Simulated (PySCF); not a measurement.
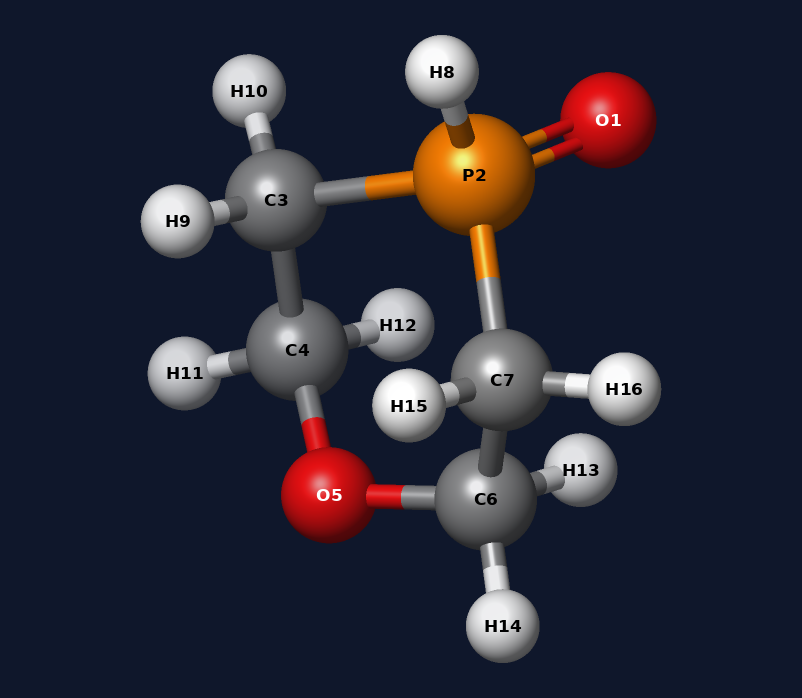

The computed structure is the end point of a GFN2-xTB optimisation. No frequency run is at hand to confirm it as a minimum. Properties computed with B3LYP/pcJ-1 indirect spin-spin coupling, non-relativistic, gas phase (PySCF 2.14.0). Isotopes: 13C, 1H, 17O, 31P.

Give the spin–spin coupling constants of these pairs, with the number of bonds between them: P2/C3, P2/C7, P2/H16, P2/C6, P2/H10, P2/H15, P2/H11, P2/H13, P2/H12, P2/O5, P2/H14.

| pair | bonds apart | J (Hz) |
| --- | --- | --- |
| P2, C3 | 1 | 52.5 |
| P2, C7 | 1 | 52.5 |
| P2, H16 | 2 | −13.1 |
| P2, C6 | 2 | −7.2 |
| P2, H10 | 2 | −13.1 |
| P2, H15 | 2 | 6.8 |
| P2, H11 | 3 | 28.0 |
| P2, H13 | 3 | 9.2 |
| P2, H12 | 3 | 9.2 |
| P2, O5 | 3 | −3.8 |
| P2, H14 | 3 | 28.1 |

The geometry is semi-empirical. Around P such bond lengths and angles can be off by a tenth of an ångström or more and by several degrees, and values that hang on the shape move with them.

Cost: the B3LYP/pcJ-1 indirect spin-spin coupling run behind this (16 atoms in its input) took 71 s on one thread of Arm Neoverse V1, with a peak memory of 1.1 GiB. The host was shared with other jobs.
